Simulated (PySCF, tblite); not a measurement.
# C2H7N: protonation, NMR shifts

What do calculations give for the protonation, NMR shifts of C2H7N (`CNC`)?

Computed with tblite 0.8.0 and PySCF 2.14.0 and routines of our own; the level stands in each step. Atoms count from 0.

## (1) The system as given

10 atoms, charge 0, multiplicity 1; geometry from: start built from the parent or by distance geometry.

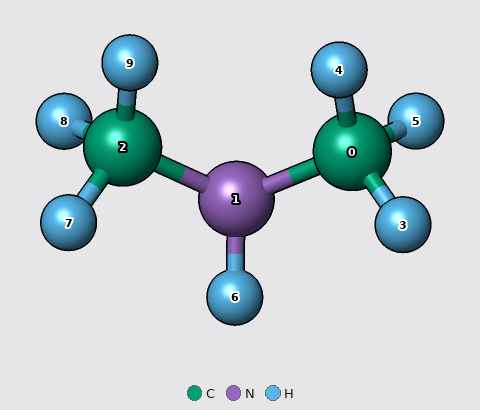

The starting geometry (carbon teal, nitrogen purple, hydrogen blue).

## (2) Optimising the geometry with GFN2-xTB

Job settings and geometry (Å):

```
{"job": {"kind": "relax", "xc": "GFN2-xTB", "basis": "xTB"}, "charge": 0, "multiplicity": 1}
C      1.204800     0.205800     0.111400
N      0.015400    -0.206800    -0.613800
C     -1.206300     0.007200     0.073500
H      1.839600    -0.634800     0.377000
H      1.012900     0.779000     1.042500
H      1.799000     0.844200    -0.570300
H      0.099100    -1.150400    -1.036800
H     -1.666600    -0.963000     0.290700
H     -1.889000     0.483100    -0.688600
H     -1.191100     0.644900     0.969300
```

Launch:

```
OMP_NUM_THREADS=1 python redox_run.py task.json out
```

This one command runs all jobs of the session in turn.

The log of the run:

```text
step      E/eV     max force
  0    -292.22544    2.234
  1    -292.32494    0.711
  2    -292.36902    0.542
  3    -292.40308    0.409
  4    -292.41097    0.199
  5    -292.41415    0.161
  6    -292.41730    0.171
  7    -292.41987    0.152
  8    -292.42164    0.125
  9    -292.42275    0.101
 10    -292.42380    0.109
 11    -292.42536    0.146
 12    -292.42798    0.193
 13    -292.43272    0.292
 14    -292.44055    0.405
 15    -292.44870    0.387
 16    -292.45777    0.325
 17    -292.46952    0.277
 18    -292.47762    0.359
 19    -292.49634    0.590
 20    -292.51358    0.721
 21    -292.53672    0.523
 22    -292.55493    0.512
 23    -292.57616    0.400
 24    -292.58580    0.311
 25    -292.60030    0.274
 26    -292.61517    0.282
 27    -292.62435    0.231
 28    -292.62839    0.145
 29    -292.63117    0.132
 30    -292.63311    0.179
 31    -292.63459    0.130
 32    -292.63566    0.088
 33    -292.63622    0.066
 34    -292.63652    0.054
 35    -292.63672    0.045
 36    -292.63687    0.034
 37    -292.63695    0.019
 38    -292.63699    0.017
 39    -292.63702    0.016
 40    -292.63706    0.022
 41    -292.63710    0.018
 42    -292.63713    0.018
 43    -292.63716    0.017
 44    -292.63720    0.017
 45    -292.63724    0.017
 46    -292.63727    0.018
 47    -292.63730    0.017
 48    -292.63735    0.020
 49    -292.63744    0.034
 50    -292.63757    0.040
 51    -292.63770    0.031
 52    -292.63777    0.019
 53    -292.63780    0.017
 54    -292.63783    0.016
 55    -292.63784    0.012
 56    -292.63785    0.005
```

Step by step: (not every step is listed)

| step | energy from step 0 (eV) | largest force (eV/Å) |
| --- | --- | --- |
| 0 | 0.0000 | 2.2344 |
| 1 | -0.0995 | 0.7112 |
| 2 | -0.1436 | 0.5415 |
| 3 | -0.1776 | 0.4092 |
| 4 | -0.1855 | 0.1993 |
| 5 | -0.1887 | 0.1608 |
| 6 | -0.1919 | 0.1713 |
| 7 | -0.1944 | 0.1520 |
| 8 | -0.1962 | 0.1249 |
| 12 | -0.2025 | 0.1930 |
| 16 | -0.2323 | 0.3253 |
| 20 | -0.2881 | 0.7208 |
| 24 | -0.3604 | 0.3112 |
| 28 | -0.4030 | 0.1446 |
| 32 | -0.4102 | 0.0882 |
| 36 | -0.4114 | 0.0339 |
| 40 | -0.4116 | 0.0218 |
| 44 | -0.4118 | 0.0166 |
| 48 | -0.4119 | 0.0196 |
| 51 | -0.4123 | 0.0313 |
| 52 | -0.4123 | 0.0192 |
| 53 | -0.4124 | 0.0172 |
| 54 | -0.4124 | 0.0157 |
| 55 | -0.4124 | 0.0122 |
| 56 | -0.4124 | 0.0049 |

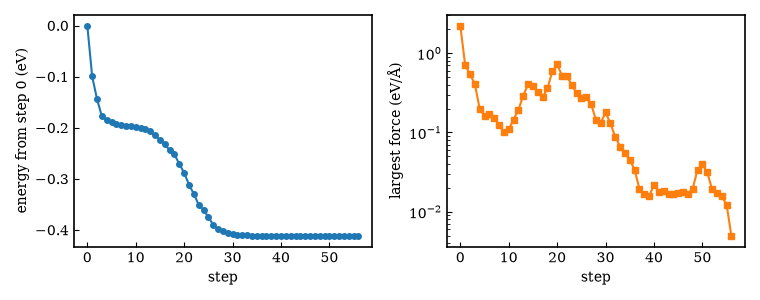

Energy and force, step by step.

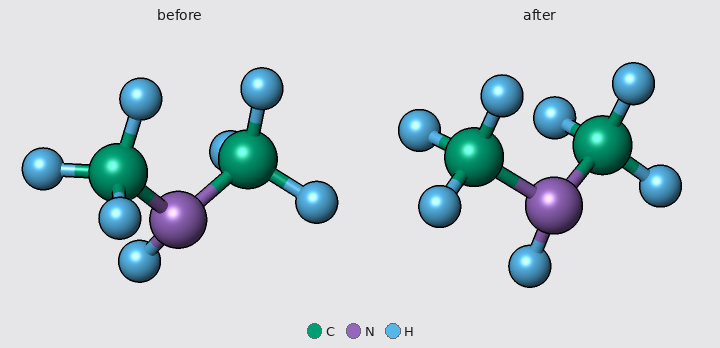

Before and after, at one scale.

Close pairs (by a distance rule), those that changed most:

| bond | before (Å) | after (Å) | change (Å) |
| --- | --- | --- | --- |
| C2–H8 | 1.128 | 1.088 | -0.040 |
| N1–C2 | 1.418 | 1.448 | +0.030 |
| N1–H6 | 1.037 | 1.016 | -0.021 |
| C0–H4 | 1.110 | 1.090 | -0.020 |
| C0–H5 | 1.107 | 1.088 | -0.019 |
| C0–H3 | 1.086 | 1.102 | +0.015 |
| C2–H9 | 1.100 | 1.090 | -0.009 |
| C2–H7 | 1.096 | 1.102 | +0.006 |

The next job starts from the end point, and lists it.

## (3) Harmonic vibrations with GFN2-xTB

Job settings and geometry (Å):

```
{"job": {"kind": "ir", "xc": "GFN2-xTB", "basis": "xTB"}, "charge": 0, "multiplicity": 1}
C      1.193556     0.165281     0.131870
N      0.000822     0.188810    -0.688774
C     -1.205101    -0.055716     0.074349
H      1.331404    -0.779604     0.681096
H      1.130287     0.975331     0.859169
H      2.063935     0.332604    -0.499807
H      0.082344    -0.507218    -1.424794
H     -1.193884    -1.011976     0.620993
H     -2.060164    -0.047551    -0.599045
H     -1.325434     0.749348     0.799888
```

The log of the run:

```text
mode    cm-1     km/mol
  1     222.5      0.15
  2     258.1      2.54
  3     395.2      4.82
  4     823.1     96.34
  5     972.4      9.26
  6    1014.4     13.47
  7    1068.3      1.56
  8    1173.0     20.86
  9    1177.0     13.46
 10    1234.7      0.43
 11    1396.1      3.29
 12    1420.6     12.99
 13    1422.2      1.16
 14    1485.8      2.07
 15    1492.3      5.20
 16    1498.0      5.58
 17    1502.9      2.57
 18    2842.2     24.71
 19    2850.9    185.61
 20    3000.0      2.57
 21    3003.5     64.40
 22    3024.0     61.60
 23    3024.8     21.31
 24    3351.3     18.79
ZPE 237.181  H(298)-E 251.257  G(298)-E 170.245 kJ/mol  S 271.71 J/(mol K)
```

The strongest bands and the atoms that carry them (share of the mass-weighted mode):

| cm⁻¹ | km/mol | atoms |
| --- | --- | --- |
| 823 | 96.3 | H6 66 %, N1 12 % |
| 1173 | 20.9 | N1 18 %, H7 16 %, H3 16 %, C2 10 % |
| 2842 | 24.7 | H3 48 %, H7 44 % |
| 2851 | 185.6 | H7 48 %, H3 45 % |
| 3004 | 64.4 | H9 54 %, H4 39 % |
| 3024 | 61.6 | H8 73 %, H5 19 % |
| 3025 | 21.3 | H5 73 %, H8 20 % |
| 3351 | 18.8 | H6 94 % |

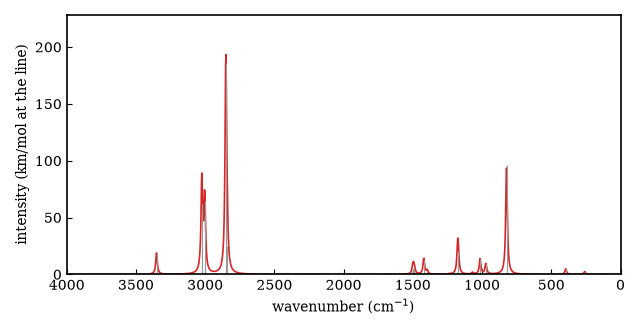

The infrared spectrum from these modes, unscaled. Lines are broadened to a width of 14 cm⁻¹ (Lorentzian).

## (4) Relaxing the molecule at PBE0-D3(BJ)/def2-SVP

Settings changed since step 3:

```diff
@@ -1,2 +1,2 @@
-{"job": {"kind": "ir", "xc": "GFN2-xTB", "basis": "xTB"}, "charge": 0, "multiplicity": 1}
+{"job": {"xc": "PBE0", "basis": "def2-SVP", "d3": "d3bj", "grid": 1, "kind": "geom"}, "charge": 0, "multiplicity": 1}
 C      1.193556     0.165281     0.131870
```

The log of the run:

```text
step   0  E = -134.90073165  max force = 0.013294
step   1  E = -134.90168863  max force = 0.002043
step   2  E = -134.90171178  max force = 0.000248
step   3  E = -134.90171414  max force = 0.000183
optimisation converged
```

Run time: 5.8 s. Hardware: 1 thread of Arm Neoverse V1, shared host.

Step by step:

| step | energy from step 0 (eV) | largest force component (eV/Å) |
| --- | --- | --- |
| 0 | 0.0000 | 0.6836 |
| 1 | -0.0260 | 0.1051 |
| 2 | -0.0267 | 0.0128 |
| 3 | -0.0267 | 0.0094 |

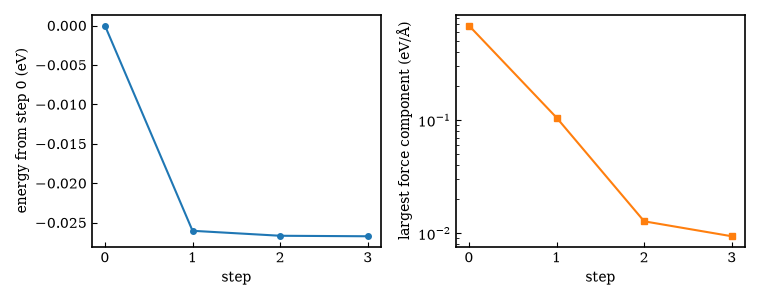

Energy and largest force along the relaxation.

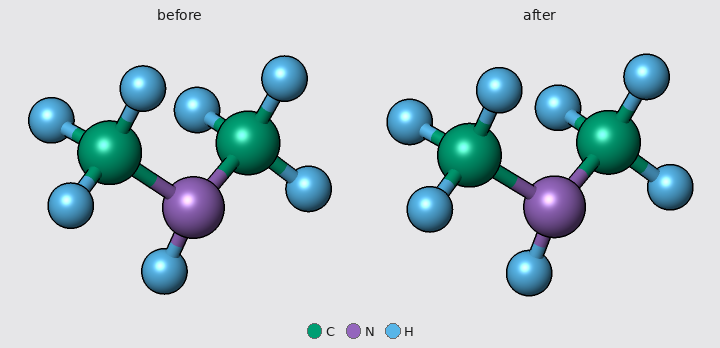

Before and after, at one scale.

Distances of close pairs at the start and the end, largest changes first:

| bond | before (Å) | after (Å) | change (Å) |
| --- | --- | --- | --- |
| C2–H9 | 1.090 | 1.103 | +0.013 |
| C0–H4 | 1.090 | 1.103 | +0.013 |
| C2–H7 | 1.102 | 1.114 | +0.012 |
| C0–H5 | 1.088 | 1.101 | +0.012 |
| C0–H3 | 1.102 | 1.114 | +0.012 |
| C2–H8 | 1.088 | 1.101 | +0.012 |
| N1–C2 | 1.448 | 1.439 | -0.008 |
| C0–N1 | 1.448 | 1.440 | -0.008 |

The end geometry stands in the next job.

| at the end point | value |
| --- | --- |
| point group (found at 0.08 Å tolerance) | Cs |
| rotational constants (GHz, main isotopes) | 35.175, 9.355, 8.282 |
| dipole moment (D) | 0.91 |

## (5) Harmonic vibrations (C₂H₇N): PBE0-D3(BJ)/def2-SVP

Job settings and geometry (Å):

```
{"job": {"xc": "PBE0", "basis": "def2-SVP", "d3": "d3bj", "grid": 2, "kind": "hessian"}, "charge": 0, "multiplicity": 1}
C      1.199053     0.151691     0.106741
N     -0.009041     0.193407    -0.675220
C     -1.205032    -0.051816     0.087351
H      1.355918    -0.796235     0.670135
H      1.192052     0.966914     0.849943
H      2.076434     0.310256    -0.538579
H      0.052649    -0.461287    -1.450103
H     -1.207177    -1.010907     0.653672
H     -2.084838    -0.048642    -0.573992
H     -1.351556     0.755066     0.825170
```

The log of the run:

```text
coarse grid: 7576 points
cycle   1  E = -134.8645086384  dE =  6.419e-02  |g| = 2.873e-01  |ddm| = 2.845e+00
cycle   2  E = -134.8604737291  dE =  4.035e-03  |g| = 3.286e-01  |ddm| = 6.873e-01
cycle   3  E = -134.8865476617  dE = -2.607e-02  |g| = 3.581e-02  |ddm| = 3.692e-01
cycle   4  E = -134.8867707278  dE = -2.231e-04  |g| = 1.368e-02  |ddm| = 3.587e-02
cycle   5  E = -134.8868098795  dE = -3.915e-05  |g| = 3.304e-03  |ddm| = 1.235e-02
cycle   6  E = -134.8868123358  dE = -2.456e-06  |g| = 3.019e-04  |ddm| = 3.155e-03
final grid: 71016 points
cycle   7  E = -134.9017134281  dE = -1.286e-05  |g| = 6.328e-03  |ddm| = 1.493e-02
cycle   8  E = -134.9017103214  dE =  3.107e-06  |g| = 7.291e-03  |ddm| = 1.345e-02
cycle   9  E = -134.9017238203  dE = -1.350e-05  |g| = 4.892e-04  |ddm| = 7.374e-03
cycle  10  E = -134.9017238687  dE = -4.845e-08  |g| = 1.133e-04  |ddm| = 4.420e-04
cycle  11  E = -134.9017238713  dE = -2.616e-09  |g| = 1.379e-05  |ddm| = 9.324e-05
cycle  12  E = -134.9017238714  dE = -4.292e-11  |g| = 2.226e-06  |ddm| = 1.799e-05
converged SCF energy = -134.9017238714

mode    cm-1
  1     241.3
  2     267.6
  3     382.0
  4     760.9
  5     982.4
  6    1034.0
  7    1105.3
  8    1183.1
  9    1237.0
 10    1262.7
 11    1424.9
 12    1448.5
 13    1452.1
 14    1465.5
 15    1474.5
 16    1495.6
 17    1510.2
 18    2942.7
 19    2949.1
 20    3077.9
 21    3080.1
 22    3141.4
 23    3141.6
 24    3584.3
ZPE 243.108  H(298)-E 257.120  G(298)-E 176.281 kJ/mol  S 271.13 J/(mol K)
```

Run time: 50 s. Hardware: 1 thread of Arm Neoverse V1, shared host; peak memory 1.2 GiB.

Zero-point energy 243.11 kJ/mol (xTB gave 237.18).

## (6) Single point (C2H7N): wB97X-D3(BJ)/def2-TZVP

Geometry: PBE0-D3(BJ)/def2-SVP.

Settings changed since step 5:

```diff
@@ -1,2 +1,2 @@
-{"job": {"xc": "PBE0", "basis": "def2-SVP", "d3": "d3bj", "grid": 2, "kind": "hessian"}, "charge": 0, "multiplicity": 1}
+{"job": {"kind": "sp", "xc": "wB97X", "basis": "def2-TZVP", "d3": "d3bj", "grid": 2}, "charge": 0, "multiplicity": 1}
 C      1.199053     0.151691     0.106741
```

The log of the run:

```text
coarse grid: 7576 points
cycle   1  E = -135.2784764792  dE =  1.645e-01  |g| = 2.389e-01  |ddm| = 1.969e+00
cycle   2  E = -135.2878963746  dE = -9.420e-03  |g| = 1.625e-01  |ddm| = 2.806e-01
cycle   3  E = -135.2926789770  dE = -4.783e-03  |g| = 3.816e-02  |ddm| = 1.037e-01
cycle   4  E = -135.2929865279  dE = -3.076e-04  |g| = 6.235e-03  |ddm| = 3.304e-02
cycle   5  E = -135.2930000274  dE = -1.350e-05  |g| = 1.212e-03  |ddm| = 1.183e-02
cycle   6  E = -135.2930008785  dE = -8.511e-07  |g| = 3.217e-04  |ddm| = 3.831e-03
final grid: 71016 points
cycle   7  E = -135.2816442185  dE = -2.885e-05  |g| = 2.380e-03  |ddm| = 1.922e-02
cycle   8  E = -135.2816451152  dE = -8.967e-07  |g| = 1.500e-03  |ddm| = 2.880e-03
cycle   9  E = -135.2816456176  dE = -5.024e-07  |g| = 1.746e-04  |ddm| = 9.324e-04
cycle  10  E = -135.2816456312  dE = -1.361e-08  |g| = 7.181e-05  |ddm| = 3.815e-04
cycle  11  E = -135.2816456327  dE = -1.460e-09  |g| = 2.546e-05  |ddm| = 9.403e-05
converged SCF energy = -135.2816456327
```

Run time: 3.3 s. Hardware: 1 thread of Arm Neoverse V1, shared host; peak memory 0.56 GiB.

## (7) Optimising the geometry with GFN2-xTB

This step treats C₂H₈N+, `C[NH2+]C`.

Job settings and geometry (Å):

```
{"job": {"kind": "relax", "xc": "GFN2-xTB", "basis": "xTB"}, "charge": 1, "multiplicity": 1}
C      1.215300     0.145600     0.101500
N     -0.019800     0.202100    -0.698200
C     -1.187600    -0.059400     0.090500
H      1.353400    -0.781600     0.649500
H      1.188800     0.963100     0.861300
H      2.065400     0.308500    -0.547400
H      0.053100    -0.455500    -1.461100
H     -1.195700    -1.001900     0.658700
H     -2.075800    -0.055500    -0.575200
H     -1.360900     0.752400     0.830500
H     -0.103600     1.123700    -1.130600
```

The log of the run:

```text
step      E/eV     max force
  0    -294.88783    2.356
  1    -294.97288    0.373
  2    -294.98293    0.301
  3    -294.99303    0.235
  4    -294.99948    0.216
  5    -295.00261    0.137
  6    -295.00439    0.137
  7    -295.00587    0.144
  8    -295.00691    0.110
  9    -295.00746    0.072
 10    -295.00783    0.062
 11    -295.00820    0.062
 12    -295.00853    0.059
 13    -295.00877    0.038
 14    -295.00892    0.033
 15    -295.00901    0.031
 16    -295.00909    0.029
 17    -295.00918    0.024
 18    -295.00931    0.040
 19    -295.00948    0.049
 20    -295.00964    0.043
 21    -295.00978    0.038
 22    -295.00989    0.032
 23    -295.00999    0.030
 24    -295.01007    0.028
 25    -295.01012    0.018
 26    -295.01015    0.015
 27    -295.01018    0.017
 28    -295.01022    0.022
 29    -295.01026    0.021
 30    -295.01029    0.020
 31    -295.01032    0.018
 32    -295.01036    0.023
 33    -295.01041    0.026
 34    -295.01045    0.021
 35    -295.01048    0.011
 36    -295.01050    0.011
 37    -295.01051    0.009
```

The steps of the relaxation: (not every step is listed)

| step | energy from step 0 (eV) | largest force (eV/Å) |
| --- | --- | --- |
| 0 | 0.0000 | 2.3564 |
| 1 | -0.0850 | 0.3734 |
| 2 | -0.0951 | 0.3015 |
| 3 | -0.1052 | 0.2348 |
| 4 | -0.1116 | 0.2158 |
| 5 | -0.1148 | 0.1374 |
| 6 | -0.1166 | 0.1375 |
| 7 | -0.1180 | 0.1436 |
| 8 | -0.1191 | 0.1104 |
| 10 | -0.1200 | 0.0616 |
| 12 | -0.1207 | 0.0593 |
| 14 | -0.1211 | 0.0326 |
| 16 | -0.1213 | 0.0288 |
| 18 | -0.1215 | 0.0401 |
| 20 | -0.1218 | 0.0427 |
| 22 | -0.1221 | 0.0323 |
| 24 | -0.1222 | 0.0282 |
| 26 | -0.1223 | 0.0148 |
| 28 | -0.1224 | 0.0223 |
| 30 | -0.1225 | 0.0201 |
| 32 | -0.1225 | 0.0231 |
| 33 | -0.1226 | 0.0259 |
| 34 | -0.1226 | 0.0212 |
| 35 | -0.1226 | 0.0106 |
| 36 | -0.1227 | 0.0108 |
| 37 | -0.1227 | 0.0087 |

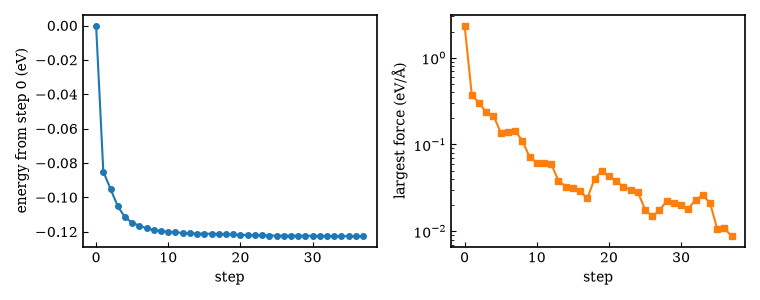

Energy and largest force along the relaxation.

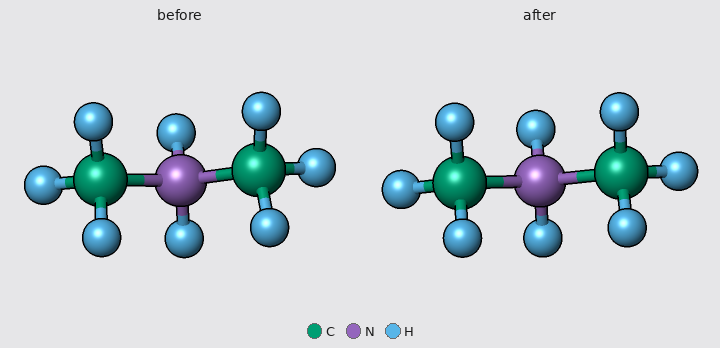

The geometry before (left) and after (right).

Distances of close pairs at the start and the end, largest changes first:

| bond | before (Å) | after (Å) | change (Å) |
| --- | --- | --- | --- |
| N1–C2 | 1.433 | 1.478 | +0.044 |
| C0–H4 | 1.116 | 1.088 | -0.028 |
| C2–H9 | 1.112 | 1.088 | -0.024 |
| C2–H8 | 1.110 | 1.088 | -0.022 |
| N1–H6 | 1.010 | 1.028 | +0.018 |
| C2–H7 | 1.101 | 1.088 | -0.012 |
| N1–H10 | 1.021 | 1.028 | +0.007 |
| C0–H5 | 1.082 | 1.088 | +0.006 |

The final coordinates are the input of the step that follows.

## (8) Vibrational analysis with GFN2-xTB

Job settings and geometry (Å):

```
{"job": {"kind": "ir", "xc": "GFN2-xTB", "basis": "xTB"}, "charge": 1, "multiplicity": 1}
C      1.221740     0.177891     0.111989
N     -0.011198     0.194330    -0.702407
C     -1.230651    -0.036919     0.099202
H      1.329940    -0.787748     0.602129
H      1.172162     0.952832     0.874390
H      2.094364     0.354971    -0.513186
H      0.055988    -0.529057    -1.429935
H     -1.170372    -1.004348     0.593799
H     -2.114069    -0.020225    -0.535487
H     -1.327813     0.737324     0.857593
H     -0.087489     1.102362    -1.178616
```

The log of the run:

```text
mode    cm-1     km/mol
  1     197.6      0.00
  2     264.3      1.83
  3     376.7      0.05
  4     811.2     53.16
  5     924.2      5.65
  6     968.0      0.00
  7    1001.0     32.63
  8    1097.6      1.21
  9    1182.6      0.79
 10    1201.5      1.22
 11    1234.5      0.00
 12    1304.8     81.66
 13    1411.0     19.82
 14    1415.5     25.17
 15    1441.5      0.01
 16    1446.9     19.94
 17    1452.4     55.97
 18    1457.2     62.85
 19    1462.2     33.20
 20    3063.9      0.70
 21    3065.0      0.22
 22    3065.5      0.79
 23    3066.1      0.46
 24    3068.0      0.11
 25    3069.1      0.17
 26    3211.7     58.72
 27    3212.2     31.72
ZPE 271.984  H(298)-E 286.353  G(298)-E 206.167 kJ/mol  S 268.95 J/(mol K)
```

The strongest bands and the atoms that carry them (share of the mass-weighted mode):

| cm⁻¹ | km/mol | atoms |
| --- | --- | --- |
| 811 | 53.2 | H6 32 %, H10 32 % |
| 1001 | 32.6 | H5 16 %, H8 16 % |
| 1305 | 81.7 | H10 31 %, H6 31 %, N1 23 % |
| 1452 | 56.0 | H5 25 %, H8 25 %, H3 12 %, H9 11 % |
| 1457 | 62.9 | H4 19 %, H9 19 %, H3 19 %, H7 18 % |
| 1462 | 33.2 | H10 40 %, H6 40 % |
| 3212 | 58.7 | H10 50 %, H6 41 % |
| 3212 | 31.7 | H6 52 %, H10 43 % |

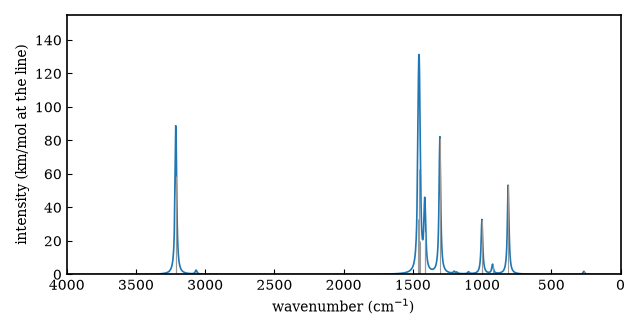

The infrared spectrum from these modes, unscaled. Lines are broadened to a width of 14 cm⁻¹ (Lorentzian).

## (9) Optimising the geometry at PBE0-D3(BJ)/def2-SVP

This step treats C2H8N+, `C[NH2+]C`.

Settings changed since step 8:

```diff
@@ -1,2 +1,2 @@
-{"job": {"kind": "ir", "xc": "GFN2-xTB", "basis": "xTB"}, "charge": 1, "multiplicity": 1}
+{"job": {"xc": "PBE0", "basis": "def2-SVP", "d3": "d3bj", "grid": 1, "kind": "geom"}, "charge": 1, "multiplicity": 1}
 C      1.221740     0.177891     0.111989
```

The log of the run:

```text
step   0  E = -135.27098976  max force = 0.006369
step   1  E = -135.27200244  max force = 0.002507
step   2  E = -135.27201051  max force = 0.000390
optimisation converged
```

It took 5.2 s on 1 thread of Arm Neoverse V1, shared host.

Step by step:

| step | energy from step 0 (eV) | largest force component (eV/Å) |
| --- | --- | --- |
| 0 | 0.0000 | 0.3275 |
| 1 | -0.0276 | 0.1289 |
| 2 | -0.0278 | 0.0201 |

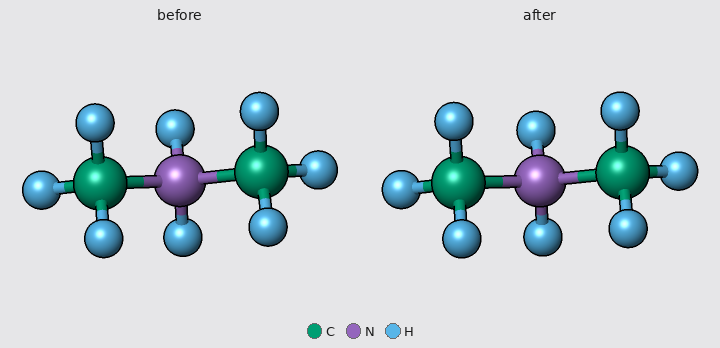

Before and after, at one scale.

Distances of close pairs at the start and the end, largest changes first:

| bond | before (Å) | after (Å) | change (Å) |
| --- | --- | --- | --- |
| C0–N1 | 1.478 | 1.489 | +0.011 |
| N1–C2 | 1.478 | 1.488 | +0.011 |
| C2–H8 | 1.088 | 1.097 | +0.009 |
| C0–H5 | 1.088 | 1.097 | +0.009 |
| C2–H9 | 1.088 | 1.097 | +0.009 |
| C2–H7 | 1.088 | 1.097 | +0.009 |
| C0–H4 | 1.088 | 1.097 | +0.009 |
| C0–H3 | 1.088 | 1.097 | +0.009 |

The end geometry stands in the next job.

| at the end point | value |
| --- | --- |
| point group (found at 0.08 Å tolerance) | C2v |
| rotational constants (GHz, main isotopes) | 30.391, 8.747, 7.748 |

[end of part 1 of 2]
